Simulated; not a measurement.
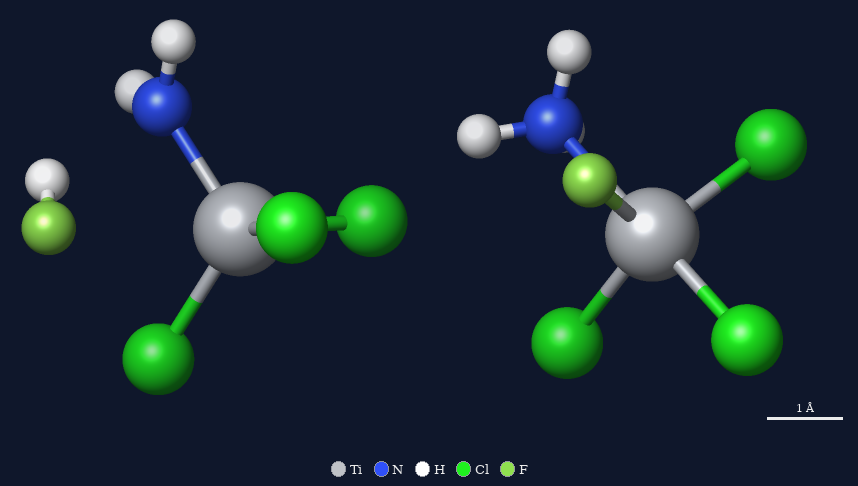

Two geometries of TiNH3Cl3F, drawn at one scale. One is the start of a relaxation, the other its converged end. The picture is a ball-and-stick view, seen at a tilt.

The calculation used RKS PBE-D4/def2-SVP. (no spin polarisation; force threshold 0.03 eV/Å; at most 50 steps)

> Which geometry has the lower energy?

The right one is the relaxed one. The run was meant to prepare an end point of a later path (reaction) calculation, from a guessed geometry; whether the relaxed structure still is that end point isn't judged here. The largest move after the best rigid fit is that of the F atom, 1.69 Å. Largest moves by element: F 1.69 Å, Cl 1.59 Å, H 1.33 Å, Ti 0.69 Å, N 0.57 Å. Near-neighbour distances that change, for instance: F–H 0.934 → 2.800 Å, F–Ti 3.027 → 1.752 Å, H–N 2.250 → 1.029 Å, N–Ti 2.000 → 2.305 Å. New bonds form, among them: F–Ti (3.03 → 1.75 Å), H–N (2.25 → 1.03 Å). Bonds break, among them: F–H (0.93 → 2.80 Å). Bond angles that change, for instance: N–Ti–Cl 110.4° → 179.6°, N–Ti–Cl 109.6° → 81.5°, N–Ti–Cl 105.7° → 81.5°. After 27 accepted moves (30 points after the start) the energy has fallen by 1.916 eV. The largest force component goes from 1.9 to 0.011 eV/Å. The line search rejected the trial steps at points 12, 16, 20 of the run, counted from 0. The forces were under the threshold at step 17 (counted from 0), but the run went on from there. The run took 55 s on 4 threads of Arm Neoverse V2, on a shared host, peak memory 0.22 GiB.

Limits of the set-up: the start holds two separate molecules, 2.2 Å apart at their closest, whose relative position is a soft coordinate.
